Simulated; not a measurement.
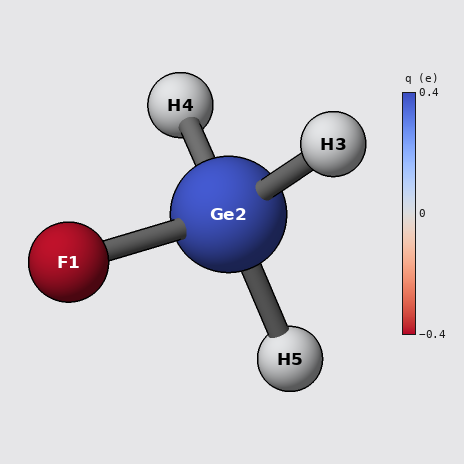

Atoms are coloured by their Mulliken charges. Computed geometry: PBE0-D4/def2-TZVP optimisation. Method: RKS PBE0-D4/def2-TZVP.

List the Mulliken charges.

| atom | value (e) |
| --- | --- |
| F1 | −0.39 |
| Ge2 | 0.38 |
| H3 | 0.00 |
| H4 | 0.00 |
| H5 | 0.00 |

Mulliken values depend strongly on the basis set and can even reverse the polarity of a bond.

Timing: the PBE0-D4/def2-TZVP relaxation behind this (5 atoms in its input) needed 14 s on one NVIDIA H100 GPU, with 3 threads (processor not recorded). The GPU was shared, and the program was a development build.
